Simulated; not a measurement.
AlGeH$_{6}$OF: molecular dynamics (part 1 of 3)

AlGeH$_{6}$OF, computed with RKS PBE-D4/def2-SVP.

It belongs to a series of runs on one base structure; here: dynamics from the highest image of the converged band. Figures and captions count atoms from 1; the log counts them from 0 in places.

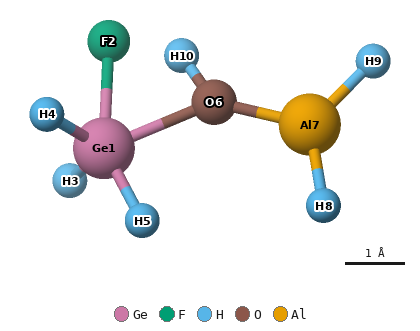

Figure 1. The structure as given in the input (ball-and-stick view, seen at a tilt; atoms are numbered from 1 in the order of the input). Sticks mark near contacts.

**The input**
```yaml
crystal:
  periodic: [false, false, false]
  atoms:
    - { symbol: Ge, position_ang: [-0.038976, 0.055168, -0.177566] }
    - { symbol: F, position_ang: [-0.304564, 0.708332, 1.732534] }
    - { symbol: H, position_ang: [1.165071, -0.788255, 0.314104] }
    - { symbol: H, position_ang: [0.2223, 1.524348, -0.598723] }
    - { symbol: H, position_ang: [-0.530803, -0.663726, -1.494085] }
    - { symbol: O, position_ang: [-1.884509, -0.407188, 0.61039] }
    - { symbol: Al, position_ang: [-3.373941, -1.211899, 0.184163] }
    - { symbol: H, position_ang: [-3.45844, -1.815512, -1.281646] }
    - { symbol: H, position_ang: [-4.490056, -1.254928, 1.315752] }
    - { symbol: H, position_ang: [-1.444582, 0.115459, 1.457379] }
basis:
  gaussian: { orbitals: def2-SVP }
hamiltonian:
  xc: pbe
  dispersion: d4
md:
  timestep: 0.5
  n_steps: 200
  ensemble: nve
  temperature: 300.0
  initial_velocities: maxwell_boltzmann
  seed: 8540
```

Hardware: 4 threads of Arm Neoverse V1, 24 GiB of memory available, shared host.

Command:
```bash
dft run input.yaml --threads 4 --pin off --max-ram 5120MiB --backend cpu --events-out ev --progress --plain --runs-dir out
```

**What the program printed**
```
Engine: dft, aarch64-unknown-linux-gnu
Functional definition: PBE
  parameter kappa = 0.804
  parameter beta = 0.06672455060314922
  exchange = pbe_x(kappa = kappa, mu = beta*pi^2/3)
  correlation = pbe_c(beta = beta)
1183 factors; their error is unknown
mean field evaluation 1: about -67940.0373 eV, gradient 6.4e1 eV
mean field evaluation 2: about -67891.3845 eV, gradient 1.6e2 eV
mean field evaluation 4: about -67946.7497 eV, gradient 1.6e1 eV
mean field evaluation 8: about -67947.1699 eV, gradient 2.5e-1 eV
mean field evaluation 16: about -67947.1049 eV, gradient 5.2e-5 eV
mean field -67947.10487355 eV, -2497.0100479011 hartree, gradient 5.2e-5 eV, S^2 0.000000; 0 other end points of the search recorded, 0 dependent functions left out
the calculation of the forces begins
reference -67947.10491769 eV, -2497.0100495231 hartree; 34, 34 occupied and 74, 74 virtual orbitals, 1183 factors
md step     0: t =     0.00 fs  T =   300.0 K  F+E_penalty+E_count = -67947.28240891 eV  E_kin = 0.310224 eV  conserved = -67946.97218491 eV  (26 SCF iters)
these checks for a lower state are left out or cut short: starts, cluster_reference, orbital_swaps, neighbouring_geometries, increment
1183 factors; their error is unknown
mean field -67947.10199839 eV, -2497.0099422409 hartree, gradient 2.3e-5 eV, S^2 0.000000; 0 other end points of the search recorded, 0 dependent functions left out
the calculation of the forces begins
reference -67947.10204255 eV, -2497.0099438639 hartree; 34, 34 occupied and 74, 74 virtual orbitals, 1183 factors
md step     1: t =     0.50 fs  T =   297.3 K  F+E_penalty+E_count = -67947.27956167 eV  E_kin = 0.307394 eV  conserved = -67946.97216753 eV  (31 SCF iters)
[... from here on the SCF iterations and repeated set-up lines of each step are left out, up to the last step ...]
md step     2: t =     1.00 fs  T =   289.5 K  F+E_penalty+E_count = -67947.27145301 eV  E_kin = 0.299348 eV  conserved = -67946.97210514 eV  (31 SCF iters)
md step     3: t =     1.50 fs  T =   277.6 K  F+E_penalty+E_count = -67947.25908972 eV  E_kin = 0.287084 eV  conserved = -67946.97200533 eV  (30 SCF iters)
md step     4: t =     2.00 fs  T =   263.2 K  F+E_penalty+E_count = -67947.24405796 eV  E_kin = 0.272174 eV  conserved = -67946.97188410 eV  (30 SCF iters)
md step     5: t =     2.50 fs  T =   248.1 K  F+E_penalty+E_count = -67947.22827100 eV  E_kin = 0.256507 eV  conserved = -67946.97176357 eV  (31 SCF iters)
md step     6: t =     3.00 fs  T =   234.0 K  F+E_penalty+E_count = -67947.21363070 eV  E_kin = 0.241965 eV  conserved = -67946.97166568 eV  (31 SCF iters)
md step     7: t =     3.50 fs  T =   222.5 K  F+E_penalty+E_count = -67947.20168144 eV  E_kin = 0.230074 eV  conserved = -67946.97160782 eV  (30 SCF iters)
md step     8: t =     4.00 fs  T =   214.4 K  F+E_penalty+E_count = -67947.19334185 eV  E_kin = 0.221744 eV  conserved = -67946.97159744 eV  (30 SCF iters)
md step     9: t =     4.50 fs  T =   210.0 K  F+E_penalty+E_count = -67947.18878684 eV  E_kin = 0.217156 eV  conserved = -67946.97163091 eV  (31 SCF iters)
md step    10: t =     5.00 fs  T =   208.7 K  F+E_penalty+E_count = -67947.18749849 eV  E_kin = 0.215802 eV  conserved = -67946.97169610 eV  (30 SCF iters)
md step    11: t =     5.50 fs  T =   209.5 K  F+E_penalty+E_count = -67947.18845006 eV  E_kin = 0.216673 eV  conserved = -67946.97177698 eV  (31 SCF iters)
md step    12: t =     6.00 fs  T =   211.3 K  F+E_penalty+E_count = -67947.19035467 eV  E_kin = 0.218497 eV  conserved = -67946.97185814 eV  (31 SCF iters)
md step    13: t =     6.50 fs  T =   212.7 K  F+E_penalty+E_count = -67947.19191128 eV  E_kin = 0.219984 eV  conserved = -67946.97192694 eV  (31 SCF iters)
md step    14: t =     7.00 fs  T =   212.8 K  F+E_penalty+E_count = -67947.19200679 eV  E_kin = 0.220031 eV  conserved = -67946.97197550 eV  (31 SCF iters)
md step    15: t =     7.50 fs  T =   210.7 K  F+E_penalty+E_count = -67947.18985419 eV  E_kin = 0.217856 eV  conserved = -67946.97199827 eV  (31 SCF iters)
md step    16: t =     8.00 fs  T =   206.1 K  F+E_penalty+E_count = -67947.18507699 eV  E_kin = 0.213083 eV  conserved = -67946.97199351 eV  (31 SCF iters)
md step    17: t =     8.50 fs  T =   199.0 K  F+E_penalty+E_count = -67947.17774201 eV  E_kin = 0.205780 eV  conserved = -67946.97196212 eV  (28 SCF iters)
md step    18: t =     9.00 fs  T =   190.0 K  F+E_penalty+E_count = -67947.16835042 eV  E_kin = 0.196444 eV  conserved = -67946.97190661 eV  (31 SCF iters)
md step    19: t =     9.50 fs  T =   179.8 K  F+E_penalty+E_count = -67947.15779131 eV  E_kin = 0.185959 eV  conserved = -67946.97183227 eV  (31 SCF iters)
md step    20: t =    10.00 fs  T =   169.7 K  F+E_penalty+E_count = -67947.14725389 eV  E_kin = 0.175507 eV  conserved = -67946.97174704 eV  (30 SCF iters)
md step    21: t =    10.50 fs  T =   161.0 K  F+E_penalty+E_count = -67947.13809840 eV  E_kin = 0.166437 eV  conserved = -67946.97166111 eV  (31 SCF iters)
md step    22: t =    11.00 fs  T =   154.8 K  F+E_penalty+E_count = -67947.13168955 eV  E_kin = 0.160103 eV  conserved = -67946.97158703 eV  (31 SCF iters)
md step    23: t =    11.50 fs  T =   152.5 K  F+E_penalty+E_count = -67947.12919910 eV  E_kin = 0.157661 eV  conserved = -67946.97153795 eV  (30 SCF iters)
md step    24: t =    12.00 fs  T =   154.6 K  F+E_penalty+E_count = -67947.13139783 eV  E_kin = 0.159871 eV  conserved = -67946.97152718 eV  (30 SCF iters)
md step    25: t =    12.50 fs  T =   161.4 K  F+E_penalty+E_count = -67947.13845830 eV  E_kin = 0.166892 eV  conserved = -67946.97156617 eV  (29 SCF iters)
md step    26: t =    13.00 fs  T =   172.3 K  F+E_penalty+E_count = -67947.14979786 eV  E_kin = 0.178139 eV  conserved = -67946.97165855 eV  (30 SCF iters)
md step    27: t =    13.50 fs  T =   185.9 K  F+E_penalty+E_count = -67947.16401433 eV  E_kin = 0.192213 eV  conserved = -67946.97180170 eV  (29 SCF iters)
md step    28: t =    14.00 fs  T =   200.2 K  F+E_penalty+E_count = -67947.17895522 eV  E_kin = 0.206973 eV  conserved = -67946.97198176 eV  (29 SCF iters)
md step    29: t =    14.50 fs  T =   212.6 K  F+E_penalty+E_count = -67947.19199083 eV  E_kin = 0.219828 eV  conserved = -67946.97216327 eV  (29 SCF iters)
md step    30: t =    15.00 fs  T =   220.8 K  F+E_penalty+E_count = -67947.20057144 eV  E_kin = 0.228279 eV  conserved = -67946.97229274 eV  (30 SCF iters)
md step    31: t =    15.50 fs  T =   223.1 K  F+E_penalty+E_count = -67947.20304651 eV  E_kin = 0.230737 eV  conserved = -67946.97230926 eV  (29 SCF iters)
md step    32: t =    16.00 fs  T =   219.9 K  F+E_penalty+E_count = -67947.19955072 eV  E_kin = 0.227375 eV  conserved = -67946.97217542 eV  (31 SCF iters)
md step    33: t =    16.50 fs  T =   213.3 K  F+E_penalty+E_count = -67947.19247715 eV  E_kin = 0.220557 eV  conserved = -67946.97192065 eV  (31 SCF iters, 3 dispersion substeps)
md step    34: t =    17.00 fs  T =   207.2 K  F+E_penalty+E_count = -67947.18593414 eV  E_kin = 0.214276 eV  conserved = -67946.97165798 eV  (31 SCF iters, 3 dispersion substeps)
md step    35: t =    17.50 fs  T =   205.5 K  F+E_penalty+E_count = -67947.18400100 eV  E_kin = 0.212466 eV  conserved = -67946.97153483 eV  (29 SCF iters, 3 dispersion substeps)
md step    36: t =    18.00 fs  T =   209.8 K  F+E_penalty+E_count = -67947.18855390 eV  E_kin = 0.216924 eV  conserved = -67946.97163024 eV  (29 SCF iters, 3 dispersion substeps)
md step    37: t =    18.50 fs  T =   218.8 K  F+E_penalty+E_count = -67947.19812986 eV  E_kin = 0.226240 eV  conserved = -67946.97189025 eV  (31 SCF iters, 3 dispersion substeps)
md step    38: t =    19.00 fs  T =   228.8 K  F+E_penalty+E_count = -67947.20873616 eV  E_kin = 0.236568 eV  conserved = -67946.97216770 eV  (30 SCF iters, 3 dispersion substeps)
md step    39: t =    19.50 fs  T =   235.7 K  F+E_penalty+E_count = -67947.21603256 eV  E_kin = 0.243705 eV  conserved = -67946.97232786 eV  (30 SCF iters, 3 dispersion substeps)
md step    40: t =    20.00 fs  T =   237.0 K  F+E_penalty+E_count = -67947.21738691 eV  E_kin = 0.245067 eV  conserved = -67946.97231983 eV  (31 SCF iters, 3 dispersion substeps)
md step    41: t =    20.50 fs  T =   232.6 K  F+E_penalty+E_count = -67947.21273121 eV  E_kin = 0.240558 eV  conserved = -67946.97217367 eV  (30 SCF iters, 3 dispersion substeps)
md step    42: t =    21.00 fs  T =   224.6 K  F+E_penalty+E_count = -67947.20418030 eV  E_kin = 0.232222 eV  conserved = -67946.97195794 eV  (31 SCF iters, 3 dispersion substeps)
md step    43: t =    21.50 fs  T =   215.9 K  F+E_penalty+E_count = -67947.19500380 eV  E_kin = 0.223261 eV  conserved = -67946.97174254 eV  (31 SCF iters, 3 dispersion substeps)
md step    44: t =    22.00 fs  T =   209.8 K  F+E_penalty+E_count = -67947.18853884 eV  E_kin = 0.216960 eV  conserved = -67946.97157857 eV  (30 SCF iters, 3 dispersion substeps)
md step    45: t =    22.50 fs  T =   208.7 K  F+E_penalty+E_count = -67947.18735765 eV  E_kin = 0.215861 eV  conserved = -67946.97149678 eV  (31 SCF iters, 3 dispersion substeps)
md step    46: t =    23.00 fs  T =   213.9 K  F+E_penalty+E_count = -67947.19274624 eV  E_kin = 0.221234 eV  conserved = -67946.97151262 eV  (30 SCF iters, 3 dispersion substeps)
md step    47: t =    23.50 fs  T =   225.1 K  F+E_penalty+E_count = -67947.20443930 eV  E_kin = 0.232809 eV  conserved = -67946.97163040 eV  (31 SCF iters, 3 dispersion substeps)
md step    48: t =    24.00 fs  T =   240.5 K  F+E_penalty+E_count = -67947.22055917 eV  E_kin = 0.248717 eV  conserved = -67946.97184265 eV  (31 SCF iters, 3 dispersion substeps)
md step    49: t =    24.50 fs  T =   256.9 K  F+E_penalty+E_count = -67947.23777215 eV  E_kin = 0.265649 eV  conserved = -67946.97212274 eV  (30 SCF iters, 3 dispersion substeps)
md step    50: t =    25.00 fs  T =   270.1 K  F+E_penalty+E_count = -67947.25176813 eV  E_kin = 0.279354 eV  conserved = -67946.97241388 eV  (30 SCF iters, 3 dispersion substeps)
md step    51: t =    25.50 fs  T =   276.2 K  F+E_penalty+E_count = -67947.25821826 eV  E_kin = 0.285597 eV  conserved = -67946.97262091 eV  (30 SCF iters, 3 dispersion substeps)
md step    52: t =    26.00 fs  T =   272.4 K  F+E_penalty+E_count = -67947.25427700 eV  E_kin = 0.281648 eV  conserved = -67946.97262882 eV  (29 SCF iters, 3 dispersion substeps)
md step    53: t =    26.50 fs  T =   259.1 K  F+E_penalty+E_count = -67947.24029729 eV  E_kin = 0.267934 eV  conserved = -67946.97236348 eV  (30 SCF iters, 3 dispersion substeps)
md step    54: t =    27.00 fs  T =   240.7 K  F+E_penalty+E_count = -67947.22079729 eV  E_kin = 0.248913 eV  conserved = -67946.97188455 eV  (30 SCF iters, 3 dispersion substeps)
md step    55: t =    27.50 fs  T =   224.3 K  F+E_penalty+E_count = -67947.20337603 eV  E_kin = 0.231956 eV  conserved = -67946.97141989 eV  (30 SCF iters, 3 dispersion substeps)
md step    56: t =    28.00 fs  T =   216.6 K  F+E_penalty+E_count = -67947.19521981 eV  E_kin = 0.223978 eV  conserved = -67946.97124190 eV  (29 SCF iters, 3 dispersion substeps)
md step    57: t =    28.50 fs  T =   220.1 K  F+E_penalty+E_count = -67947.19905730 eV  E_kin = 0.227602 eV  conserved = -67946.97145521 eV  (29 SCF iters, 3 dispersion substeps)
md step    58: t =    29.00 fs  T =   231.8 K  F+E_penalty+E_count = -67947.21164904 eV  E_kin = 0.239747 eV  conserved = -67946.97190199 eV  (30 SCF iters, 3 dispersion substeps)
md step    59: t =    29.50 fs  T =   245.4 K  F+E_penalty+E_count = -67947.22609175 eV  E_kin = 0.253786 eV  conserved = -67946.97230621 eV  (30 SCF iters, 3 dispersion substeps)
md step    60: t =    30.00 fs  T =   254.8 K  F+E_penalty+E_count = -67947.23592373 eV  E_kin = 0.263440 eV  conserved = -67946.97248340 eV  (30 SCF iters, 3 dispersion substeps)
md step    61: t =    30.50 fs  T =   256.8 K  F+E_penalty+E_count = -67947.23801385 eV  E_kin = 0.265596 eV  conserved = -67946.97241737 eV  (30 SCF iters, 3 dispersion substeps)
md step    62: t =    31.00 fs  T =   252.2 K  F+E_penalty+E_count = -67947.23299653 eV  E_kin = 0.260798 eV  conserved = -67946.97219879 eV  (30 SCF iters, 3 dispersion substeps)
md step    63: t =    31.50 fs  T =   243.8 K  F+E_penalty+E_count = -67947.22400988 eV  E_kin = 0.252072 eV  conserved = -67946.97193751 eV  (31 SCF iters, 3 dispersion substeps)
md step    64: t =    32.00 fs  T =   235.3 K  F+E_penalty+E_count = -67947.21501720 eV  E_kin = 0.243302 eV  conserved = -67946.97171480 eV  (31 SCF iters, 3 dispersion substeps)
md step    65: t =    32.50 fs  T =   230.1 K  F+E_penalty+E_count = -67947.20948805 eV  E_kin = 0.237912 eV  conserved = -67946.97157616 eV  (31 SCF iters)
md step    66: t =    33.00 fs  T =   230.2 K  F+E_penalty+E_count = -67947.20961230 eV  E_kin = 0.238071 eV  conserved = -67946.97154159 eV  (31 SCF iters)
md step    67: t =    33.50 fs  T =   236.3 K  F+E_penalty+E_count = -67947.21592642 eV  E_kin = 0.244309 eV  conserved = -67946.97161693 eV  (31 SCF iters)
md step    68: t =    34.00 fs  T =   247.0 K  F+E_penalty+E_count = -67947.22720507 eV  E_kin = 0.255406 eV  conserved = -67946.97179860 eV  (30 SCF iters)
md step    69: t =    34.50 fs  T =   259.7 K  F+E_penalty+E_count = -67947.24056975 eV  E_kin = 0.268507 eV  conserved = -67946.97206245 eV  (31 SCF iters)
md step    70: t =    35.00 fs  T =   270.4 K  F+E_penalty+E_count = -67947.25192788 eV  E_kin = 0.279576 eV  conserved = -67946.97235223 eV  (31 SCF iters)
md step    71: t =    35.50 fs  T =   275.0 K  F+E_penalty+E_count = -67947.25692941 eV  E_kin = 0.284361 eV  conserved = -67946.97256837 eV  (31 SCF iters)
md step    72: t =    36.00 fs  T =   270.7 K  F+E_penalty+E_count = -67947.25255934 eV  E_kin = 0.279976 eV  conserved = -67946.97258289 eV  (31 SCF iters)
md step    73: t =    36.50 fs  T =   258.0 K  F+E_penalty+E_count = -67947.23905675 eV  E_kin = 0.266750 eV  conserved = -67946.97230692 eV  (31 SCF iters)
md step    74: t =    37.00 fs  T =   241.1 K  F+E_penalty+E_count = -67947.22109210 eV  E_kin = 0.249293 eV  conserved = -67946.97179959 eV  (31 SCF iters)
md step    75: t =    37.50 fs  T =   227.6 K  F+E_penalty+E_count = -67947.20666879 eV  E_kin = 0.235356 eV  conserved = -67946.97131281 eV  (28 SCF iters)
md step    76: t =    38.00 fs  T =   224.4 K  F+E_penalty+E_count = -67947.20325296 eV  E_kin = 0.232098 eV  conserved = -67946.97115544 eV  (31 SCF iters)
md step    77: t =    38.50 fs  T =   233.8 K  F+E_penalty+E_count = -67947.21322645 eV  E_kin = 0.241788 eV  conserved = -67946.97143799 eV  (30 SCF iters)
md step    78: t =    39.00 fs  T =   251.7 K  F+E_penalty+E_count = -67947.23229091 eV  E_kin = 0.260322 eV  conserved = -67946.97196853 eV  (30 SCF iters)
md step    79: t =    39.50 fs  T =   270.6 K  F+E_penalty+E_count = -67947.25226299 eV  E_kin = 0.279835 eV  conserved = -67946.97242802 eV  (30 SCF iters)
md step    80: t =    40.00 fs  T =   283.5 K  F+E_penalty+E_count = -67947.26581877 eV  E_kin = 0.293204 eV  conserved = -67946.97261461 eV  (31 SCF iters)
md step    81: t =    40.50 fs  T =   287.4 K  F+E_penalty+E_count = -67947.26967354 eV  E_kin = 0.297153 eV  conserved = -67946.97252052 eV  (31 SCF iters)
md step    82: t =    41.00 fs  T =   283.0 K  F+E_penalty+E_count = -67947.26490406 eV  E_kin = 0.292647 eV  conserved = -67946.97225660 eV  (31 SCF iters)
md step    83: t =    41.50 fs  T =   274.1 K  F+E_penalty+E_count = -67947.25539261 eV  E_kin = 0.283445 eV  conserved = -67946.97194752 eV  (30 SCF iters)
md step    84: t =    42.00 fs  T =   265.2 K  F+E_penalty+E_count = -67947.24589062 eV  E_kin = 0.274205 eV  conserved = -67946.97168571 eV  (31 SCF iters)
md step    85: t =    42.50 fs  T =   260.1 K  F+E_penalty+E_count = -67947.24051524 eV  E_kin = 0.268991 eV  conserved = -67946.97152387 eV  (30 SCF iters)
md step    86: t =    43.00 fs  T =   261.4 K  F+E_penalty+E_count = -67947.24183476 eV  E_kin = 0.270345 eV  conserved = -67946.97148962 eV  (30 SCF iters)
md step    87: t =    43.50 fs  T =   269.6 K  F+E_penalty+E_count = -67947.25038433 eV  E_kin = 0.278790 eV  conserved = -67946.97159476 eV  (30 SCF iters)
md step    88: t =    44.00 fs  T =   283.0 K  F+E_penalty+E_count = -67947.26448708 eV  E_kin = 0.292654 eV  conserved = -67946.97183274 eV  (31 SCF iters)
md step    89: t =    44.50 fs  T =   298.1 K  F+E_penalty+E_count = -67947.28042357 eV  E_kin = 0.308261 eV  conserved = -67946.97216242 eV  (31 SCF iters)
md step    90: t =    45.00 fs  T =   310.1 K  F+E_penalty+E_count = -67947.29318221 eV  E_kin = 0.320695 eV  conserved = -67946.97248692 eV  (31 SCF iters)
md step    91: t =    45.50 fs  T =   314.7 K  F+E_penalty+E_count = -67947.29806451 eV  E_kin = 0.325413 eV  conserved = -67946.97265108 eV  (30 SCF iters)
md step    92: t =    46.00 fs  T =   310.0 K  F+E_penalty+E_count = -67947.29307595 eV  E_kin = 0.320576 eV  conserved = -67946.97250037 eV  (30 SCF iters)
```

The PBE-D4/def2-SVP dynamics run behind this (10 atoms in its input) took 3.9 min (wall time) on 4 threads of Arm Neoverse V1. The machine was shared, and the program was a development build.
